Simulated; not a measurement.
# Run report: C$_{2}$H$_{4}$Si$_{2}$, geometry relaxation (part 2 of 2)

Continued. System: C$_{2}$H$_{4}$Si$_{2}$, SMILES [SiH3]C1=[Si]=C1. Method: RKS revPBE/cc-pVDZ. It belongs to a series of runs on one base structure; here: end point A relaxed.

Trajectory as extended XYZ, continued:
```
8
Properties=species:S:1:pos:R:3:forces:R:3 step=3 energy=-17888.09318
Si    0.5877    0.9936    0.4828    0.0113   0.0204   0.0116
C    -0.1661   -0.3637   -0.5883   -0.0306  -0.0461  -0.0157
Si   -0.5361   -1.2568   -2.2200    0.0209   0.0367   0.0545
C    -0.9256   -1.4859   -0.4186   -0.0057  -0.0199  -0.0285
H     2.0926    0.8713    0.4313   -0.0079  -0.0045  -0.0061
H     0.1921    2.3434   -0.0661   -0.0039  -0.0076  -0.0038
H     0.1289    0.8858    1.9212    0.0131   0.0107  -0.0045
H    -1.3735   -1.9878    0.4578    0.0027   0.0103  -0.0075
8
Properties=species:S:1:pos:R:3:forces:R:3 step=4 energy=-17888.09395
Si    0.5877    0.9939    0.4838    0.0051   0.0173   0.0229
C    -0.1680   -0.3664   -0.5809   -0.0071  -0.0247  -0.0033
Si   -0.5273   -1.2501   -2.2171    0.0127   0.0093   0.0176
C    -0.9265   -1.4900   -0.4195   -0.0236   0.0003  -0.0246
H     2.0920    0.8712    0.4249   -0.0037  -0.0022  -0.0057
H     0.1880    2.3409   -0.0686   -0.0029  -0.0054  -0.0045
H     0.1367    0.8918    1.9250    0.0123   0.0111  -0.0025
H    -1.3827   -1.9913    0.4524    0.0074  -0.0057   0.0003
8
Properties=species:S:1:pos:R:3:forces:R:3 step=5 energy=-17888.09474
Si    0.5866    0.9938    0.4910    0.0110   0.0090  -0.0025
C    -0.1742   -0.3723   -0.5638   -0.0062   0.0114   0.0432
Si   -0.5019   -1.2387   -2.2123   -0.0138  -0.0201  -0.0262
C    -0.9393   -1.4946   -0.4258    0.0325   0.0060  -0.0026
H     2.0896    0.8712    0.4082    0.0010  -0.0003   0.0011
H     0.1782    2.3321   -0.0757   -0.0053  -0.0007   0.0032
H     0.1619    0.9156    1.9417   -0.0011  -0.0058  -0.0101
H    -1.4010   -2.0071    0.4366   -0.0181   0.0004  -0.0060
8
Properties=species:S:1:pos:R:3:forces:R:3 step=6 energy=-17888.09506
Si    0.5904    0.9937    0.4915   -0.0036  -0.0026  -0.0009
C    -0.1688   -0.3756   -0.5602   -0.0008  -0.0044  -0.0067
Si   -0.4906   -1.2481   -2.2101    0.0050   0.0033  -0.0039
C    -0.9418   -1.4926   -0.4262    0.0008   0.0052   0.0126
H     2.0936    0.8833    0.4000    0.0014   0.0012  -0.0005
H     0.1650    2.3290   -0.0697   -0.0008   0.0010   0.0003
H     0.1730    0.9079    1.9435    0.0020  -0.0016  -0.0005
H    -1.4207   -1.9976    0.4312   -0.0039  -0.0021  -0.0004
8
Properties=species:S:1:pos:R:3:forces:R:3 step=7 energy=-17888.09515
Si    0.5918    0.9931    0.4919    0.0024  -0.0027   0.0034
C    -0.1654   -0.3786   -0.5577    0.0000  -0.0064  -0.0203
Si   -0.4779   -1.2556   -2.2079    0.0069   0.0067   0.0094
C    -0.9457   -1.4906   -0.4266   -0.0108   0.0000   0.0101
H     2.0953    0.8935    0.3917   -0.0003   0.0002  -0.0019
H     0.1546    2.3267   -0.0648   -0.0023  -0.0013   0.0010
H     0.1845    0.9015    1.9462   -0.0006   0.0014   0.0010
H    -1.4373   -1.9901    0.4272    0.0049   0.0020  -0.0026
8
Properties=species:S:1:pos:R:3:forces:R:3 step=8 energy=-17888.09521
Si    0.5958    0.9910    0.4929   -0.0081   0.0063   0.0013
C    -0.1597   -0.3823   -0.5554    0.0027  -0.0131  -0.0205
Si   -0.4571   -1.2678   -2.2042    0.0021   0.0064   0.0251
C    -0.9525   -1.4856   -0.4273   -0.0173  -0.0090  -0.0013
H     2.0995    0.9077    0.3772   -0.0078   0.0032   0.0025
H     0.1356    2.3209   -0.0550    0.0071  -0.0027  -0.0003
H     0.1998    0.8922    1.9498    0.0068  -0.0023   0.0026
H    -1.4615   -1.9760    0.4220    0.0144   0.0112  -0.0094
8
Properties=species:S:1:pos:R:3:forces:R:3 step=9 energy=-17888.09526
Si    0.5951    0.9908    0.4926    0.0076   0.0033   0.0020
C    -0.1581   -0.3836   -0.5564   -0.0006  -0.0045  -0.0100
Si   -0.4509   -1.2735   -2.2031    0.0005   0.0036   0.0197
C    -0.9548   -1.4840   -0.4277   -0.0138  -0.0107  -0.0022
H     2.0988    0.9135    0.3744   -0.0060   0.0007  -0.0014
H     0.1318    2.3209   -0.0523    0.0006  -0.0062   0.0035
H     0.2062    0.8862    1.9512   -0.0020   0.0019  -0.0012
H    -1.4682   -1.9703    0.4214    0.0137   0.0119  -0.0103
8
Properties=species:S:1:pos:R:3:forces:R:3 step=10 energy=-17888.09529
Si    0.5952    0.9903    0.4925    0.0044   0.0026   0.0008
C    -0.1578   -0.3836   -0.5576    0.0004   0.0008  -0.0007
Si   -0.4503   -1.2749   -2.2028   -0.0002   0.0008   0.0065
C    -0.9554   -1.4834   -0.4279   -0.0064  -0.0075  -0.0006
H     2.0988    0.9144    0.3738   -0.0033  -0.0009  -0.0002
H     0.1317    2.3208   -0.0510   -0.0011  -0.0040   0.0015
H     0.2057    0.8847    1.9509   -0.0005   0.0006  -0.0016
H    -1.4679   -1.9683    0.4222    0.0067   0.0076  -0.0057
```

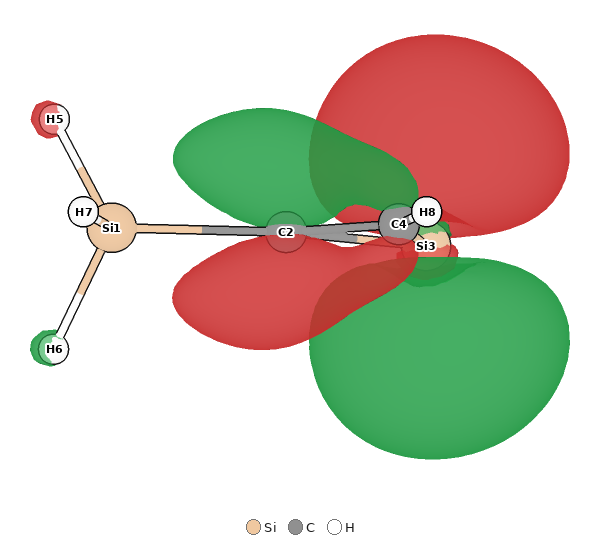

One frontier orbital at ±0.1 Å⁻³ᐟ² (green and red are the two phases), seen from the side. The LUMO, at −2.53 eV. By Hirshfeld shares it lies mainly on Si3 (75 %) and C2 (15 %).

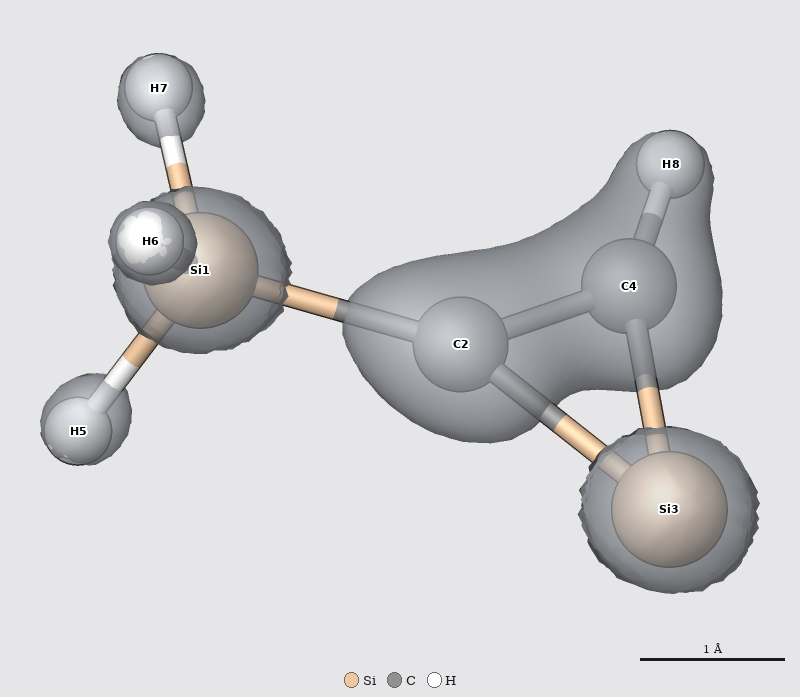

Isosurface of the total electron density at 1 e/Å³ (grey), seen at a tilt. At this value the surface falls into six separate pieces. It is pinched off along the C–Si (1.86 Å) and Si–H (1.51 Å) contacts. On the grid the lowest density along these lines, outside the cores, is 2.1 e/Å³ (C–C, 1.36 Å), 0.65 e/Å³ (C–Si, 1.86 Å), 1.8 e/Å³ (C–H, 1.10 Å) and 0.72 e/Å³ (Si–H, 1.51 Å).

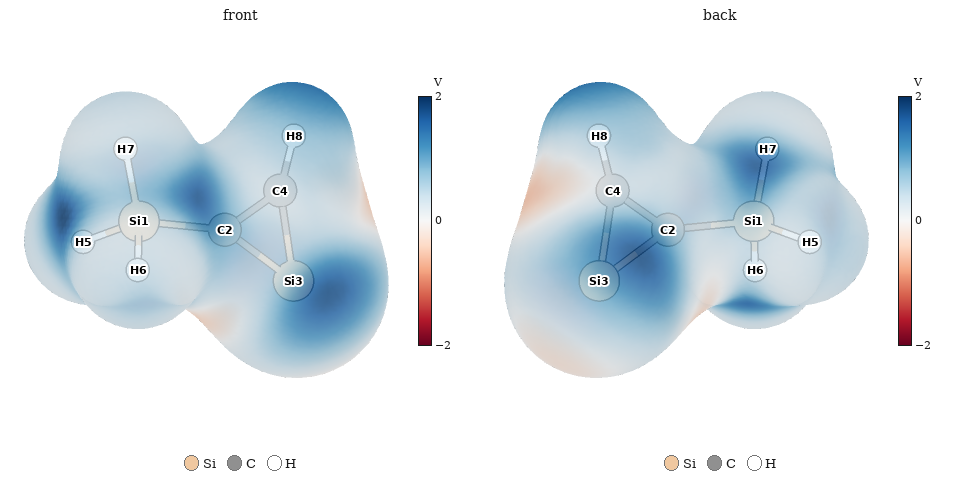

The molecular electrostatic potential painted on the density surface at 0.004 e/bohr³, seen at a tilt and from behind; the colour scale runs from red (negative) to blue (positive).

This output came from the following input.

The input:
```yaml
crystal:
  periodic: [false, false, false]
  atoms:
    - { symbol: Si, position_ang: [0.57944, 0.9786, 0.49144] }
    - { symbol: C, position_ang: [-0.15262, -0.34587, -0.59708] }
    - { symbol: Si, position_ang: [-0.5484, -1.26348, -2.23468] }
    - { symbol: C, position_ang: [-0.90077, -1.44918, -0.40539] }
    - { symbol: H, position_ang: [2.04035, 0.83798, 0.44285] }
    - { symbol: H, position_ang: [0.17612, 2.28119, -0.05432] }
    - { symbol: H, position_ang: [0.1268, 0.87673, 1.88487] }
    - { symbol: H, position_ang: [-1.32092, -1.91598, 0.4723] }
basis:
  gaussian: { orbitals: cc-pVDZ }
hamiltonian:
  xc: revpbe
relax:
  f_tol: 0.015
  max_steps: 40
output:
  orbitals: {}
```

Launch command:
```bash
dft run input.yaml --threads 1 --pin off --max-ram 2048MiB --backend cpu --events-out ev --progress --plain --runs-dir out
```

Results in brief:

```json
{"quantity": "outcome", "value": "converged"}
{"quantity": "total energy", "value": "−17888.0953 eV"}
{"quantity": "mean-field energy", "value": "−17888.0953 eV"}
{"quantity": "largest force (length of the vector) at the end", "value": "0.012 eV/Å"}
{"quantity": "hardware", "value": "1 thread of Arm Neoverse V1, 24 GiB of memory available, shared host"}
{"quantity": "wall time", "value": "29 s"}
{"quantity": "peak memory", "value": "0.12 GiB"}
```
